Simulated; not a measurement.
```xyz
6
charge 0, multiplicity 1
C     0.1737   -0.0333   -0.3202
H     0.4234   -1.0890   -0.3533
H     0.2403    0.5100   -1.2574
C    -0.5653    1.1638    1.9467
H    -0.6319    0.6205    2.8840
H    -0.8149    2.2195    1.9799
```

Geometry: a fixed input geometry, not necessarily a minimum.

Work out the structure from the coordinates.

It has 6 atoms: 2 carbon and 4 hydrogen (C₂H₄). Judged by distances it falls into 2 fragments: CH2, CH2. All atoms lie on one plane. Coordination: 2 C bent.

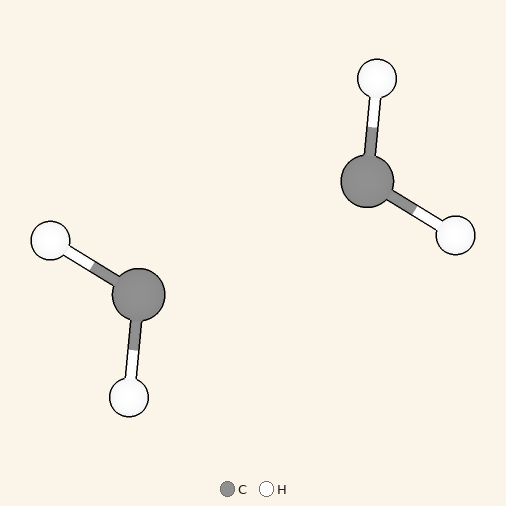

Source: calculation with the program.
